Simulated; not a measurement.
# What other settings do to the phonons of CsPbCl3 (model cell, started as cubic perovskite with Pb in the octahedra)

Aim: a phonon run on CsPbCl3 (model cell, started as cubic perovskite with Pb in the octahedra) at the usual settings, then tests of other inputs against it.

Calculated with an electronic-structure code; DFT PBEsol, scalar-relativistic, plane waves, PAW; PAW set soft_1.

### 1. The structure

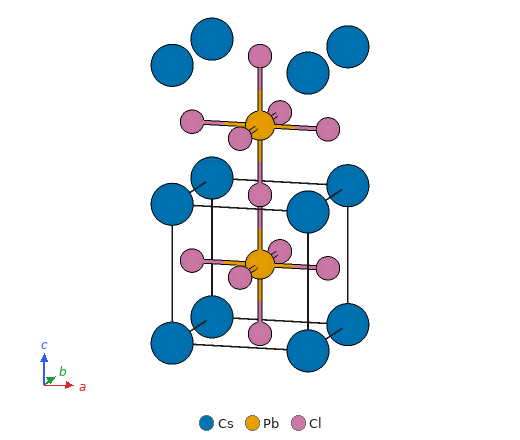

The starting structure, seen slightly off an axis (caesium blue, lead orange, chlorine pink). 1×1×2 cells are drawn. Some periodic images of atoms are drawn too.

### 2. Zone-centre response

The cell comes from relaxations at this level that are not shown. The zone centre comes first: it holds the modes that light can see, as far as symmetry allows. The response to a homogeneous field gives the Born charges and the dielectric tensor.

input.yaml

```yaml
crystal:
  lattice:
    - [5.6180085334, 0.0, 0.0]
    - [0.0, 5.6180085334, 0.0]
    - [0.0, 0.0, 5.6180085334]
  atoms:
    - { symbol: Cs, position: [0.0, 0.0, 0.0] }
    - { symbol: Pb, position: [0.5, 0.5, 0.5] }
    - { symbol: Cl, position: [0.5, 0.5, 0.0] }
    - { symbol: Cl, position: [0.5, 0.0, 0.5] }
    - { symbol: Cl, position: [0.0, 0.5, 0.5] }
kpoints:
  mp_grid: { grid: [8, 8, 8] }
hamiltonian:
  xc: pbesol
  pseudopotentials: { kind: paw, paw: { folder: soft_1 }, xc_functional: pbe }
scf:
  occupations: { method: fixed }
output:
  eigenvalues: true
phonons:
  method: dfpt
  dielectric: true
  rigid_motions: translations
```

On the command line:

```
$ dft run input.yaml --threads 4 --pin off --max-ram 16384MiB --backend cpu --events-out ev --progress --plain --runs-dir out
```

Numbers of over 12 decimals in the logs are rounded to 6 here.

Log:

```text
Engine: dft, aarch64-unknown-linux-gnu
Pseudopotentials: kind: paw
Pseudopotential: Cs, paw, valence charge 9, recommended cutoff 420 eV (normal), soft_1/Cs.paw
Pseudopotential: Pb, paw, valence charge 14, recommended cutoff 420 eV (normal), soft_1/Pb.paw
Pseudopotential: Cl, paw, valence charge 7, recommended cutoff 420 eV (normal), soft_1/Cl.paw
Functional definition: PBEsol
  exchange = pbesol_x
  correlation = pbesol_c
Crystal: 5 atoms, lattice volume = 177.316 Å³
Basis set: ecut = 420 eV, 3431 PW (Γ), exchange–correlation on 80×80×80 points (8 copies of the dense FFT grid, shifted against one another)
Bands: 27, of which v1, the nominal top of the filled ones, is band 22 counted from 1 (21 counted from 0)
Symmetry: 48 space group operations
k-points: 170 of 512 (irreducible under 2 space group operations, time reversal used)
Non-local potential: Cs, projectors of the file, l = 0: 3, l = 1: 2, l = 2: 2, l = 3: 2
Non-local potential: Pb, projectors of the file, l = 0: 2, l = 1: 2, l = 2: 2, l = 3: 1
Non-local potential: Cl, projectors of the file, l = 0: 2, l = 1: 2, l = 2: 1
PAW form: soft (Blöchl's): semilocal exchange-correlation on the pseudo side does not see the compensation charge
PAW frozen core: Cs, regenerated for the run's functional, and the local potential with it (the file was generated under x = pbe(κ = 0.804, μ = 0.219515), c = pbe(β = 0.066725))
PAW frozen core: Pb, regenerated for the run's functional, and the local potential with it (the file was generated under x = pbe(κ = 0.804, μ = 0.219515), c = pbe(β = 0.066725))
PAW frozen core: Cl, regenerated for the run's functional, and the local potential with it (the file was generated under x = pbe(κ = 0.804, μ = 0.219515), c = pbe(β = 0.066725))
PAW one-centre angular grid: Cs, 194 points (default); XC on 64 Gauss nodes
PAW one-centre angular grid: Pb, 590 points (default); XC on 64 Gauss nodes
PAW one-centre angular grid: Cl, 110 points (default); XC on 64 Gauss nodes
Initial density: superposition of atomic densities (chi_scale 0.1, normalization cell, long waves kept (reshape's long-wave potential 0.01 eV rms))
Initial wavefunctions: pseudopotential atomic-orbital guess
Functional: x = pbesol(κ = 0.804, μ = 0.123457), c = pbesol(β = 0.046)
SCF iter   1: F=—  HF=-20534.057119 eV  |F-HF|=—  |Δ(HF+E_count)|=         —  Δρ=2.39e-2  dr2=2.20e0  ethr=3.10e-3  ⟨swp⟩=5.0  Hψ=19358  notcnv=0  defer=289
preconditioner: auto → Resta (q_TF=auto, 2.163 Å⁻¹)  ε∞=3.0  [insulator: Δε(μ)=1.494 eV  Ē_g=12.631 eV  n_scr=26 (ndim 8)  ℏωp=18.1 eV  f_vac=0.014  ε∞_Penn≈3.0]
SCF iter   2: F=—  HF=-20533.316855 eV  |F-HF|=—  |Δ(HF+E_count)|=   7.40e-1  Δρ=1.08e-2  dr2=6.67e-1  ethr=3.10e-3  ⟨swp⟩=3.6  Hψ=10537  notcnv=0  defer=342
SCF iter   3: F=—  HF=-20532.999017 eV  |F-HF|=—  |Δ(HF+E_count)|=   3.18e-1  Δρ=3.19e-3  dr2=5.25e-2  ethr=1.52e-3  ⟨swp⟩=3.8  Hψ=10863  notcnv=0  defer=464
SCF iter   4: F=—  HF=-20532.980833 eV  |F-HF|=—  |Δ(HF+E_count)|=   1.82e-2  Δρ=1.15e-3  dr2=3.28e-3  ethr=1.19e-4  ⟨swp⟩=3.0  Hψ=8670  notcnv=0  defer=482
SCF iter   5: F=—  HF=-20532.982003 eV  |F-HF|=—  |Δ(HF+E_count)|=   1.17e-3  Δρ=1.96e-4  dr2=7.26e-5  ethr=7.46e-6  ⟨swp⟩=3.0  Hψ=7508  notcnv=0  defer=505
SCF iter   6: F=—  HF=-20532.982111 eV  |F-HF|=—  |Δ(HF+E_count)|=   1.07e-4  Δρ=2.59e-5  dr2=1.24e-6  ethr=1.65e-7  ⟨swp⟩=2.0  Hψ=8191  notcnv=0  defer=506
SCF iter   7: F=—  HF=-20532.982116 eV  |F-HF|=—  |Δ(HF+E_count)|=   5.09e-6  Δρ=7.21e-6  dr2=6.72e-8  ethr=2.83e-9  ⟨swp⟩=2.0  Hψ=8140  notcnv=0  defer=470
SCF iter   8: F=—  HF=-20532.982116 eV  |F-HF|=—  |Δ(HF+E_count)|=   3.58e-8  Δρ=1.34e-6  dr2=2.76e-9  ethr=1.53e-10  ⟨swp⟩=2.0  Hψ=7990  notcnv=0  defer=470
SCF iter   9: F=-20532.982116 eV  HF=-20532.982116 eV  |F-HF|=1.93e-10  |Δ(HF+E_count)|=   2.31e-9  Δρ=2.31e-7  dr2=9.82e-11  ethr=1.00e-12  ⟨swp⟩=15.3  Hψ=40004  notcnv=0
SCF 1 converged in 9 iterations: F = -20532.982116 eV  dr2 = 9.82e-11
  greatest PAW one-centre occupation: 0.982 electrons in one spin orbital (limit 2), on the Pb atom at site 1 (counted from 0), in its partial waves of l = 2
DFPT response loops at Γ: preconditioner auto → Resta (q_TF=auto, 2.163 Å⁻¹)  ε∞=5.7 (no band partly filled); β = 1.00, the filter's whole step (`scf.mixing.beta` (0.50) is not read by the response loops at its default; to damp them type it under 1.00, their step now; it binds the ground state too); Broyden in place of MSR1
── the response to a field inside a basis, on 10×10×10 k-points: an SCF that follows is theirs, and a resumed run solves both again ──
Bands: 23, of which v1, the nominal top of the filled ones, is band 22 counted from 1 (21 counted from 0)
k-points: 35 of 1000
Initial density: handed on by an earlier stage of this run
Initial wavefunctions: pseudopotential atomic-orbital guess (no wavefunctions were taken with the density)
Eigensolver: Dense (35 Hₖ)
SCF iter   1: F=—  HF=-20532.970226 eV  |F-HF|=—  |Δ(HF+E_count)|=         —  Δρ=7.92e-5  dr2=2.10e-6  ethr=1.00e-1
preconditioner: auto → Resta (q_TF=auto, 2.163 Å⁻¹)  ε∞=3.3  [insulator: Δε(μ)=2.140 eV  Ē_g=11.826 eV  n_scr=26 (ndim 8)  ℏωp=18.1 eV  f_vac=0.061  ε∞_Penn≈3.3]
SCF iter   2: F=—  HF=-20532.970228 eV  |F-HF|=—  |Δ(HF+E_count)|=   1.81e-6  Δρ=4.07e-5  dr2=5.87e-7  ethr=4.77e-9
SCF iter   3: F=-20532.970229 eV  HF=-20532.970229 eV  |F-HF|=3.37e-9  |Δ(HF+E_count)|=   7.67e-7  Δρ=3.51e-6  dr2=9.89e-9  ethr=1.33e-9
SCF 1 converged in 3 iterations: F = -20532.970229 eV  dr2 = 9.89e-9
  greatest PAW one-centre occupation: 0.983 electrons in one spin orbital (limit 2), on the Pb atom at site 1 (counted from 0), in its partial waves of l = 2
DFPT response loops at Γ: preconditioner auto → Resta (q_TF=auto, 2.163 Å⁻¹)  ε∞=5.3 (no band partly filled); β = 1.00, the filter's whole step (`scf.mixing.beta` (0.50) is not read by the response loops at its default; to damp them type it under 1.00, their step now; it binds the ground state too); Broyden in place of MSR1
WARN: field response: ε∞ stands inside a basis, on 10×10×10 points; the force constants stand on the 8×8×8 k-mesh, whose period is 13.43 times the interband length at k = (-0.5000, -0.5000, -0.5000), direct gap 1.842 eV, under 14: take them and everything formed from them as unconverged, and compare with a denser kpoints.mp_grid
SCF converged after 9 iterations
Free energy (F): -20532.982116 eV
Harris-Foulkes:  -20532.982116 eV  (|F-HF|=1.93e-10)
Internal energy: -20532.982116 eV  (E = F + TS)
E sigma→0 (E₀):  -20532.982116 eV
Fermi energy:    3.945298 eV
--- Per-component energies (eV) ---
  E_band       = -238.535207
  E_kinetic    = 892.681862
  E_local      = -2616.653561  (includes V_loc(G=0)·N_el)
  E_nonlocal   = 426.044366
  E_hartree    = 983.169219
  E_xc         = -702.554648
  E_vxc        = -624.683978  (∫ρ·V_xc dr)
  E_paw        = -17141.423374  (= ΣΔE_a)
  E_vpaw       = -282.262414  (= ΣTr[D̂ρ^β])
  E_aug_tail   = 0.000327  (compensation charges beyond the density's cutoff)
  E_ewald      = -2374.687937
  E_core_change = 0.441631  (= ΣΔE_core)
  E_smearing   = -0.000000  (= −TS)
  E_closure    = 0.000000  (closes the sum)
  Σ components = -20532.982116   (vs F -20532.982116, Δ=0.00e0)
--- Band table (eV; the first three rows and the last of 170) ---
  k-point 0: bands = [... 18 lower, 1.3664, 1.4719, 1.4719, 1.4719, 7.1954, 8.2031, 8.2031, 9.0891, ... 1 higher]
  k-point 1: bands = [... 18 lower, 1.3516, 1.4558, 1.4558, 1.4698, 7.3457, 8.3071, 8.3154, 9.1366, ... 1 higher]
  k-point 2: bands = [... 18 lower, 1.3156, 1.4170, 1.4170, 1.5569, 7.7025, 8.5096, 8.6113, 8.7342, ... 1 higher]
  k-point 169: bands = [... 18 lower, 1.7969, 1.7969, 1.7969, 3.9453, 5.7875, 5.7875, 5.7875, 8.9618, ... 1 higher]
--- Phonons (Γ-DFPT): 4 representative perturbations + reference, on 170 of 512 k-points (Σ response iterations 14) ---
  k mesh reduced under 2 symmetry operations, with k and −k counted as one. Each operation leaves every solved perturbation unchanged. A smaller set is not considered because the run solves the response to a homogeneous field
  ASR residual: 1.762e-4 → 0.000e0 eV/Å²; symmetrization residual: 3.289e-5 eV/Å²
  ASR residual per site (eV/Å²): 6.75e-5 6.96e-5 1.76e-4 1.76e-4 1.76e-4
  Γ frequencies (cm⁻¹): -21.53 -21.53 -21.53 0.00 0.00 0.00 20.32 20.32 20.32 51.77 51.77 51.77 136.27 136.27 136.27
  ε∞ (high-frequency dielectric tensor):
        4.040751     0.000000     0.000000
        0.000000     4.040751     0.000000
        0.000000     0.000000     4.040751
  softest optical mode at Γ: -21.53 cm⁻¹; the repairs (sum rule, projections) moved no ω² at Γ by more than (2.27 cm⁻¹)²
  Born effective charges Z* (e; rows j = field, columns β = displacement):
    site 0:
         1.32230    0.00000   -0.00000
         0.00000    1.32230    0.00000
         0.00000    0.00000    1.32230
    site 1:
         3.94993   -0.00000    0.00000
        -0.00000    3.94993    0.00000
         0.00000    0.00000    3.94993
    site 2:
        -0.72576   -0.00000   -0.00000
         0.00000   -0.72576    0.00000
        -0.00000    0.00000   -3.82071
    site 3:
        -0.72576    0.00000    0.00000
        -0.00000   -3.82071   -0.00000
         0.00000    0.00000   -0.72576
    site 4:
        -3.82071    0.00000   -0.00000
         0.00000   -0.72576    0.00000
         0.00000    0.00000   -0.72576
  Z* charge neutrality: 6.292e-3 e pre-enforcement
  solved inside a basis spanned on kpoints, on 10×10×10 k-points, its susceptibility summed on 12×12×12: ε∞ is read to err by 1.5e-2, Z* by 3.0e-2 e (field_mesh: kpoints solves on kpoints); Z* is corrected for what the basis lacks
  optical modes at Γ without the LO–TO term, one row a degenerate level:
      ω (cm⁻¹)  modes    IR ((D/Å)²/amu)
        -21.53      3             2.4923
         20.32      3             0.0000
         51.77      3             1.0658
        136.27      3            33.1216
  optical modes at Γ + LO–TO along q̂ = [1.0000, 0.0000, 0.0000]:
      ω (cm⁻¹)  modes    IR ((D/Å)²/amu)
        -21.53      2             1.6616
         17.29      1             0.0740
         20.32      3             0.0000
         51.77      2             0.7105
         55.81      1             0.0566
        136.27      2            22.0810
        231.88      1            12.0959
  optical modes at Γ + LO–TO along q̂ = [0.0000, 1.0000, 0.0000]:
      ω (cm⁻¹)  modes    IR ((D/Å)²/amu)
        -21.53      2             1.6616
         17.29      1             0.0740
         20.32      3             0.0000
         51.77      2             0.7105
         55.81      1             0.0566
        136.27      2            22.0810
        231.88      1            12.0959
  optical modes at Γ + LO–TO along q̂ = [0.0000, 0.0000, 1.0000]:
      ω (cm⁻¹)  modes    IR ((D/Å)²/amu)
        -21.53      2             1.6616
         17.29      1             0.0740
         20.32      3             0.0000
         51.77      2             0.7105
         55.81      1             0.0566
        136.27      2            22.0810
        231.88      1            12.0959
```

It took 2.8 min on 4 threads of Arm Neoverse V1, shared host; peak memory 3.4 GiB.

In the SCF lines HF is the Harris–Foulkes energy and dr2 the Hartree energy of the density residual, in eV; the loop may stop once dr2 is under the threshold and the program's other checks hold. Hψ counts applications of the Hamiltonian.

This step gave:

- gap on the k-mesh: 1.842 eV
- volume per atom: 35.46 Å³
- sum-rule residual before enforcement: 1.76e-4 eV/Å²
- miss of the charge sum rule: 0.006292 e
- estimated error of the dielectric tensor: 0.01520
- estimated error of the Born charges: 0.02986 e
- point group: m-3m
- highest optical mode at the zone centre (no LO-TO term): 136.3 cm⁻¹
- lowest optical zone-centre mode: -21.53 cm⁻¹
- mean high-frequency dielectric constant: 4.041
- largest Born charge (third of the trace): 3.950 e
- top of the zone-centre spectrum with the field: 231.9 cm⁻¹

Without the LO-TO term. Patterns of degenerate modes are one choice out of their space. Modes at Γ, with each element's share of the kinetic energy (negative means imaginary):

```csv
mode,frequency (cm⁻¹),symmetry,Cs %,Pb %,Cl %
1,-21.5,T1u,59,5,36
2,-21.5,T1u,59,5,36
3,-21.5,T1u,59,5,36
4,0.0,acoustic,30,46,24
5,0.0,acoustic,30,46,24
6,0.0,acoustic,30,46,24
7,20.3,T2u,0,0,100
8,20.3,T2u,0,0,100
9,20.3,T2u,0,0,100
10,51.8,T1u,12,36,52
11,51.8,T1u,12,36,52
12,51.8,T1u,12,36,52
13,136.3,T1u,0,12,88
14,136.3,T1u,0,12,88
15,136.3,T1u,0,12,88
```

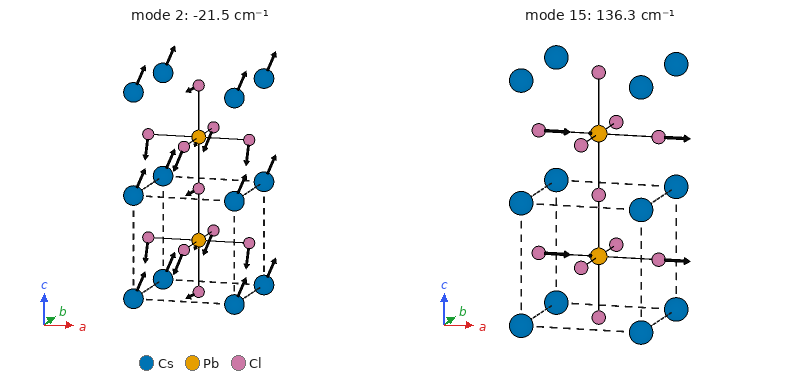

Displacement patterns of modes 2 and 15 at Γ; arrows are exaggerated. 1×1×2 cells are drawn. Some periodic images of atoms are drawn too.

Before it was imposed, the acoustic sum rule was missed by 1.8e-4 eV/Å² and the charge sum rule by 0.0063 e. Small misses are needed for a sound result but don't prove that mesh and cutoff are converged. The lowest optical mode is imaginary, 21.5i cm⁻¹, so the energy falls along it.

The log warns of the k mesh: “the force constants stand on the 8×8×8 k-mesh, whose period is 13.43 times the interband length at k = (-0.5000, -0.5000, -0.5000), direct gap 1.842 eV, under 14: take them and everything formed from them as unconverged”.

### 3. The dispersion

Stability and thermal properties need the whole zone. Linear response on a 2×2×2 q mesh gives force constants as far as a supercell of that size would, and the tensors from the zone-centre run are typed in so that the long-range dipole term is interpolated apart.

input.yaml, the sections that differ from step 2:

```yaml
phonons:
  method: dfpt
  qmesh: [2, 2, 2]
  temperatures: { t_max: 1000, t_step: 50 }
  qpath:
    path:
      - [[0.0, 0.0, 0.0], [0.0, 0.5, 0.0], [0.5, 0.5, 0.0], [0.0, 0.0, 0.0], [0.5, 0.5, 0.5], [0.0, 0.5, 0.0]]
      - [[0.5, 0.5, 0.5], [0.5, 0.5, 0.0]]
    npoints: 10
  non_analytic_term:
    high_frequency_dielectric_tensor: [[4.0408, 0.0, 0.0], [0.0, 4.0408, 0.0], [0.0, 0.0, 4.0408]]
    born_effective_charges:
      - { species: Cs, tensor: [[1.3223, 0.0, 0.0], [0.0, 1.3223, 0.0], [0.0, 0.0, 1.3223]] }
      - { species: Pb, tensor: [[3.9499, 0.0, 0.0], [0.0, 3.9499, 0.0], [0.0, 0.0, 3.9499]] }
      - { species: Cl, tensor: [[-0.7258, 0.0, 0.0], [0.0, -0.7258, 0.0], [0.0, 0.0, -3.8207]] }
      - { species: Cl, tensor: [[-0.7258, 0.0, 0.0], [0.0, -3.8207, 0.0], [0.0, 0.0, -0.7258]] }
      - { species: Cl, tensor: [[-3.8207, 0.0, 0.0], [0.0, -0.7258, 0.0], [0.0, 0.0, -0.7258]] }
    source: "zone-centre run at this cell"
# crystal, kpoints, hamiltonian, scf, output: as in step 2
```

Log:

```text
[...]
Crystal: 5 atoms, lattice volume = 177.316 Å³
Basis set: ecut = 420 eV, 3431 PW (Γ), exchange–correlation on 80×80×80 points (8 copies of the dense FFT grid, shifted against one another)
Bands: 27, of which v1, the nominal top of the filled ones, is band 22 counted from 1 (21 counted from 0)
Symmetry: 48 space group operations
k-points: 35 of 512
[...]
SCF iter   1: F=—  HF=-20534.057177 eV  |F-HF|=—  |Δ(HF+E_count)|=         —  Δρ=2.39e-2  dr2=2.20e0  ethr=3.10e-3  ⟨swp⟩=5.0  Hψ=3962  notcnv=0  defer=61
[...]
SCF iter  10: F=-20532.982116 eV  HF=-20532.982116 eV  |F-HF|=1.09e-11  |Δ(HF+E_count)|=  2.18e-10  Δρ=4.09e-8  dr2=5.08e-12  ethr=1.00e-12  ⟨swp⟩=16.4  Hψ=7232  notcnv=0
SCF 1 converged in 10 iterations: F = -20532.982116 eV  dr2 = 5.08e-12
[...]
NSCF: frozen V_eff on 35 k-points
[...]
DFPT response loops at q = (0, 0, 0) (fractional): preconditioner auto → Resta (q_TF=auto, 2.163 Å⁻¹)  ε∞=5.7 (no band partly filled); β = 1.00, the filter's whole step (`scf.mixing.beta` (0.50) is not read by the response loops at its default; to damp them type it under 1.00, their step now; it binds the ground state too); Broyden in place of MSR1
[...]
SCF converged after 10 iterations
Free energy (F): -20532.982116 eV
[...]
Internal energy: -20532.982116 eV  (E = F + TS)
E sigma→0 (E₀):  -20532.982116 eV
Fermi energy:    3.945302 eV
[...]
--- Band table (eV; the first three rows and the last of 35) ---
  k-point 0: bands = [... 18 lower, 1.3664, 1.4719, 1.4719, 1.4719, 7.1954, 8.2031, 8.2031, 9.0891, ... 1 higher]
  k-point 1: bands = [... 18 lower, 1.3516, 1.4558, 1.4558, 1.4698, 7.3457, 8.3071, 8.3154, 9.1366, ... 1 higher]
  k-point 2: bands = [... 18 lower, 1.3156, 1.4170, 1.4170, 1.5569, 7.7025, 8.5096, 8.6113, 8.7342, ... 1 higher]
  k-point 34: bands = [... 18 lower, 1.7969, 1.7969, 1.7969, 3.9453, 5.7875, 5.7875, 5.7875, 8.9618, ... 1 higher]
--- Phonons (Γ-DFPT): 4 representative perturbations + reference (Σ response iterations 15) ---
  ASR residual: 5.114e-5 → 0.000e0 eV/Å²; symmetrization residual: 3.862e-5 eV/Å²
  ASR residual per site (eV/Å²): 2.04e-5 4.84e-6 5.11e-5 5.11e-5 5.11e-5
[...]
--- Phonons (arbitrary-q DFPT): 4 irreducible q on the 2×2×2 mesh ---
  q = [0.0000, 0.0000, 0.0000] (star 1, of the zone-centre solve; hermiticity 3.14e-5, symmetrization 2.83e-12): -21.53 -21.53 -21.53 -0.00 -0.00 -0.00 20.32 20.32 20.32 51.77 51.77 51.77 136.27 136.27 136.27
  q = [0.0000, 0.0000, -0.5000] (star 3, 9 solved perturbations in 975 linear systems a pass and spin channel, the states on 125 of 512 k-point pairs; hermiticity 7.27e-6, symmetrization 2.16e-12): -13.29 -13.29 10.52 10.52 35.23 38.61 42.94 42.94 43.82 43.82 52.10 110.91 136.48 136.48 248.14
[...]
sum rule: each row above includes the acoustic sum rule's correction from the zone centre's row sums; it moved no ω² by more than (0.63 cm⁻¹)²
  mesh force constants: q→R imaginary residual 6.57e-18; ASR residual 5.114e-5 → 0.000e0 eV/Å²; symmetrization residual 7.994e-15 eV/Å²
  interpolated dispersion: 63 rows × 15 modes
  density of states and harmonic sums: on the 12×12×12 q-mesh, interpolated from the force constants of a 2×2×2 supercell (with the dipole–dipole term of supplied tensors)
  largest difference from the sums on the solved wave vectors: F 3.48e-2 eV, S 3.65e-5 and C_V 1.56e-5 eV/K
  zero-point energy: 0.064406 eV/cell   skipped modes (ω ≤ 0): 289, of them read as no rigid motion or as one in doubt: 286 (3.394e0 modes/cell left out, lowest -47.99 cm⁻¹)   left out of the sums: 2.26e-1 of the cell's modes: C_V's classical limit lies that fraction below 3 k_B per atom; for a crystal, a wire or a layer, F and S can be off by more, and a phonons.interpolated_qmesh denser along its periods is the remedy for the sampling
```

Elapsed: 6.8 min, on 4 threads; peak memory 1.9 GiB.

Numbers from this step:

```yaml
sum_rule_residual_before_enforcement: 5.11e-5 eV/Å²
lowest_frequency_on_the_path: -47.99 cm⁻¹
highest_frequency_on_the_path_or_at_a_solved_wavevector: 262.9 cm⁻¹
lowest_mode_on_the_q_mesh_acoustic_modes_at_gamma_apart: -47.99 cm⁻¹
```

Frequencies (cm⁻¹) solved at each irreducible wavevector; negative means imaginary. Frequencies by wavevector, by row:

```csv
q in reciprocal lattice units,star,mode 1,mode 2,mode 3,mode 4,mode 13,mode 14,mode 15
0 0 0,1,-21.5,-21.5,-21.5,0,136.3,136.3,136.3
0 0 -0.5,3,-13.3,-13.3,10.5,10.5,136.5,136.5,248.1
0 -0.5 -0.5,3,-47.5,-20.6,-20.6,7.9,136.6,220.9,256.9
-0.5 -0.5 -0.5,1,-48,-48,-48,-11.7,220.6,220.6,262.9
```

Symmetry leaves 4 wavevectors to solve. The lowest mode among them, the acoustic zeros apart, lies at q = (-0.5, -0.5, -0.5) and is imaginary, 48.0i cm⁻¹, so the energy falls along it.

(Continued in part 2 of 2.)

[Logs are printed without paths, hosts, clocks, repeated set-up lines and the standing remarks that a program may print on its own settings, such as how far it seeks lower states.]

[Hosts, paths, dates, database ids (printed as entryN), source tags and the programs' standing remarks are cut or masked in the printed files.]
